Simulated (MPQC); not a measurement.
**HCl (hydrogen chloride): UHF/6-31G(d,p) (Cartesian functions)**

What is the energy change on altering one bond length of HCl (hydrogen chloride) at UHF/6-31G** (Cartesian functions)? 

The calculation is run with MPQC 2.3.1.

5 further runs of the same task are left out: 5 set aside as unsound or not needed.

### Step 1. The system as given

The species is HCl (2 atoms), meant as a singlet with charge 0. SMILES: `Cl`. The coordinates come from a PBE0-D4/def2-TZVP relaxation.

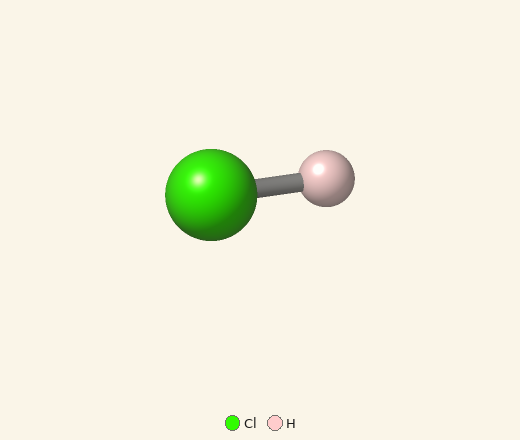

The structure, seen from a chosen angle (chlorine green, hydrogen pink).

### Step 2. Energy and gradient at UHF/6-31G(d,p) (Cartesian functions)

File mol.in:

```
% job: ClH
gradient: yes
molecule:
  Cl 0.546000 -0.178500 0.280800
  H  -0.546000 0.178500 -0.280800
symmetry: c1
checkpoint: no
method: UHF
memory: 1000000000
basis: 6-31G**
```

The run is started by

```console
$ mpqc mol.in > mol.out
```

What it wrote:

```text
MPQC: Massively Parallel Quantum Chemistry
[...]
      USCF::init: total charge = 0
[...]
      iter     1 energy = -455.0244678271 delta = 8.54050e-01
[...]
  <S^2>      = -0.000000
  total scf energy = -460.0661001539
[...]
Value of the MolecularEnergy: -460.0661001539
  Gradient of the MolecularEnergy:
      1    0.0077181805
      2   -0.0025232513
      3    0.0039693500
      4   -0.0077181805
      5    0.0025232513
      6   -0.0039693500
  Function Parameters:
    value_accuracy    = 9.564211e-09 (1.000000e-08) (computed)
    gradient_accuracy = 9.564211e-07 (1.000000e-06) (computed)
    hessian_accuracy  = 0.000000e+00 (1.000000e-04)
[...]
      symmetry = c1
[...]
      nbasis = 24
[...]
    nalpha = 9
    nbeta = 9
[...]
```

Run time: 0.51 s. Hardware: 1 thread of Intel Xeon at 2.50GHz (Skylake/Cascade Lake), shared host.

### Step 3. The distorted shape, same level

File mol.in:

```
% ClH
memory: 1000000000
checkpoint: no
optimize: no
method: UHF
basis: 6-31G**
gradient: yes
symmetry: c1
molecule:
  Cl 0.400962 -0.186506 0.241120
  H  -0.545845 0.129634 -0.357547
```

The run is started by

```console
$ mpqc mol.in > mol.out
```

What it wrote:

```text
MPQC: Massively Parallel Quantum Chemistry
[...]
      USCF::init: total charge = 0
[...]
      iter     1 energy = -455.0078344291 delta = 8.51516e-01
[...]
  <S^2>      = -0.000000
  total scf energy = -460.0578497877
[...]
Value of the MolecularEnergy: -460.0578497877
  Gradient of the MolecularEnergy:
      1   -0.0778822346
      2    0.0260049721
      3   -0.0492450137
      4    0.0778822346
      5   -0.0260049721
      6    0.0492450137
  Function Parameters:
    value_accuracy    = 4.071827e-09 (1.000000e-08) (computed)
    gradient_accuracy = 4.071827e-07 (1.000000e-06) (computed)
    hessian_accuracy  = 0.000000e+00 (1.000000e-04)
[...]
      symmetry = c1
[...]
      nbasis = 24
[...]
    nalpha = 9
    nbeta = 9
[...]
```

It took 0.58 s on 1 thread of Intel Xeon at 2.50GHz (Skylake/Cascade Lake), shared host.

### Step 4. Outcome

At UHF/6-31G** (Cartesian functions):

| quantity | value |
| --- | --- |
| first shape: total energy | -460.06610 Eh |
| first shape: largest force on an atom | 0.465 eV/Å |
| distorted shape: total energy | -460.05785 Eh |
| distorted shape: largest force on an atom | 4.923 eV/Å |
| energy change with the Cl1–H2 bond shortened from 1.279 to 1.164 Å | 0.225 eV |

What this shows: With the Cl1–H2 bond shortened from 1.279 to 1.164 Å the energy rises by 0.22 eV (21.7 kJ/mol). The first shape isn't relaxed at this level, so the change isn't measured from a minimum. The largest force (first shape) is 0.46 eV/Å: the shape isn't a stationary point for this species at this level.
